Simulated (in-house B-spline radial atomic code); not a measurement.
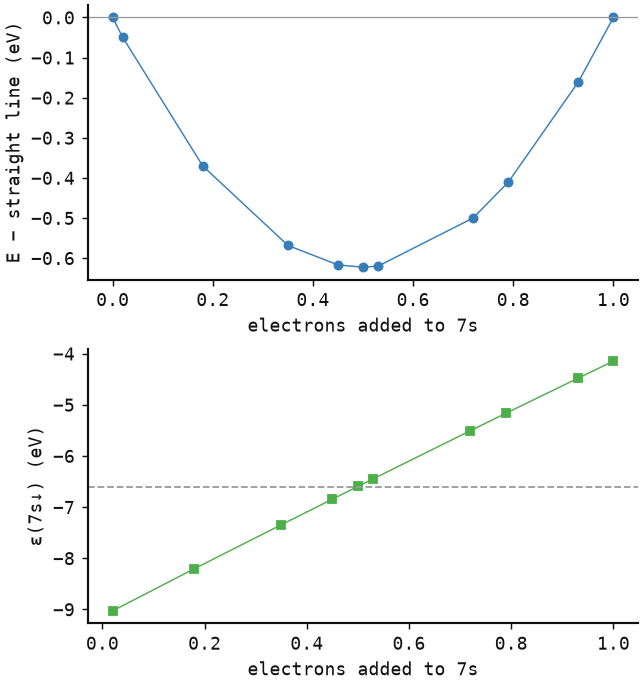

The occupation of the 7s shell is varied from Fm⁺ ([Rn] 5f12 7s1 (high spin)) to Fm ([Rn] 5f12 7s2 (high spin)), with spherical fractional occupations. The plot shows the total energy less the straight line between the end points, and the eigenvalue of 7s↓ (the dashed line is minus the energy to take the whole electron out). The values are computed.

> Was this Hartree-Fock or a semilocal functional, and how does the plot tell?

It was a semilocal functional (LDA, GGA or meta-GGA): scalar-relativistic (spin-free one-electron X2C) BP86, spin-polarised, spherical fractional occupations, Fermi nucleus, basis-set limit, computed with an in-house B-spline radial code. The curve is convex (below the straight line), with the largest deviation among the points computed, −0.62 eV, at 0.5. The end points differ by 6.61 eV, the energy to take the electron out. The eigenvalue, which is the slope of the energy (Janak's theorem), moves from −9.03 eV at 0.02 to −4.15 eV at 1; for a straight line it would stay constant, and a parabola would sag by an eighth of this change, scaled to a whole electron, 0.62 eV. Convexity is the delocalisation error: fractional charges are too low in energy. For an s shell Hartree-Fock would as a rule bend the other way.

Time and hardware: 11 timed runs behind this took 0.21 to 0.33 s of wall time each (median 0.21 s), on one thread (processor not recorded).
